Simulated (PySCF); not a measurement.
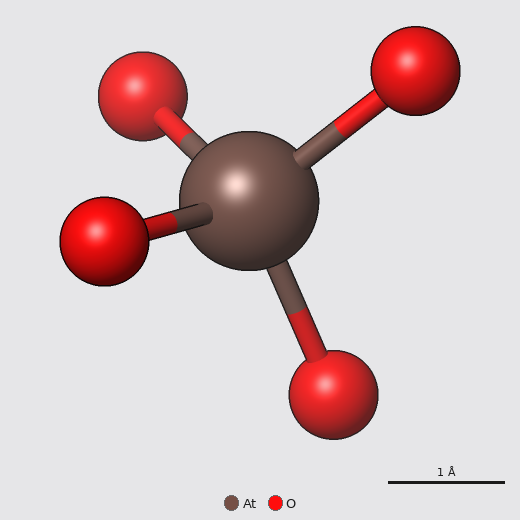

The picture shows a molecular structure as a ball-and-stick model.

Charge −1, singlet.

Question: Which formula does it have?

Answer: AtO4(-), 5 atoms: 1 astatine and 4 oxygen.

Question: How many atoms are distinct by symmetry?

Answer: 2: 1 At, 4 O.

Question: Count the bonded pairs by element.

Answer: 4 At–O. Sticks follow a distance rule.

Question: Which point group does it belong to?

Answer: Td.

More results for the same structure follow; atom numbers are the same in all pictures, views and colours differ. The geometry was computed by an optimisation with PBE0/def2-SVPD with core potentials.

Shape

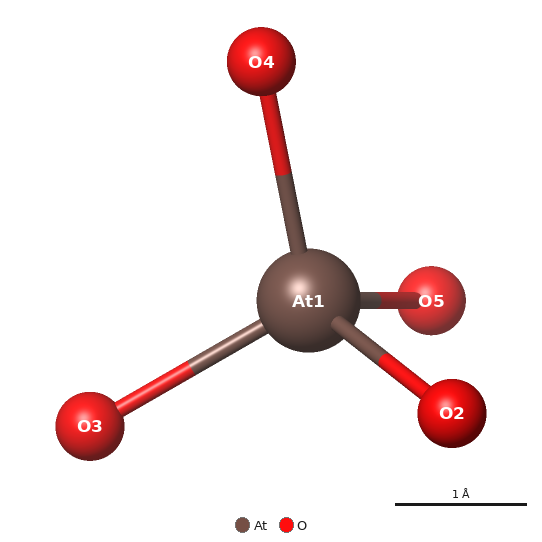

The atoms are numbered.

What are the angles O2–At1–O3?

```json
{"angle": "O2–At1–O3", "degrees": "109.5"}
```

Electronic properties

Properties computed with RKS-based PBE0, At def2-SVPD with ECP60, O def2-SVPD; scalar-relativistic core potentials; density fitting (PySCF 2.14.0).

Question: Give the harmonic zero-point energy at this level.

Answer: 23.4 kJ/mol.

Question: Give the HOMO energy (Kohn–Sham orbital) at this level.

Answer: −4.22 eV.

Question: Give the HOMO–LUMO gap at this level.

Answer: 4.19 eV.

Question: Give the ideal-gas entropy at 298 K (rigid rotor, harmonic) at this level.

Answer: 315.7 J/(mol K).

Vibrations

Harmonic vibrations computed with RKS-based PBE0, At def2-SVPD with ECP60, O def2-SVPD; scalar-relativistic core potentials; density fitting (PySCF 2.14.0) at a stationary point of the same level.

Question: List the wavenumbers.

Answer: 9 modes: 201, 201, 240, 240, 240, 694, 700, 700, 700 cm⁻¹.

Thermal motion

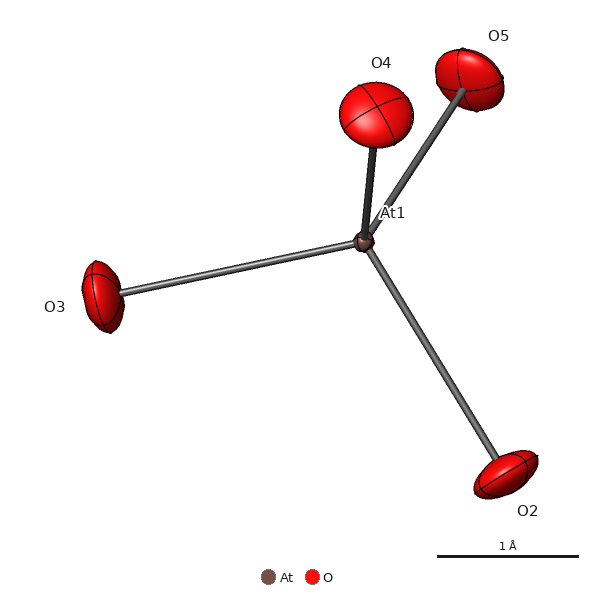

Displacement ellipsoids at the 50 % level, enlarged 2 times, from the internal vibrations of the free molecule (harmonic, no overall translation or rotation; no half-axis is drawn under 0.075 Å). Vibrations computed with RKS-based PBE0, At def2-SVPD with ECP60, O def2-SVPD; scalar-relativistic core potentials; density fitting (PySCF 2.14.0). Temperature: 400 K.

List U_eq and the three principal root-mean-square amplitudes for each kind of atom.

```tsv
atom	U_eq (Å²)	rms amplitudes (Å)
At1	0.00012	0.011, 0.011, 0.011
O2, O3, O4, O5	0.0054	0.043, 0.085, 0.085
```

The PySCF run behind this (5 atoms in its input) took 23 s (wall time) on 4 threads of Arm Neoverse V2. The host was shared, so the time is rough.
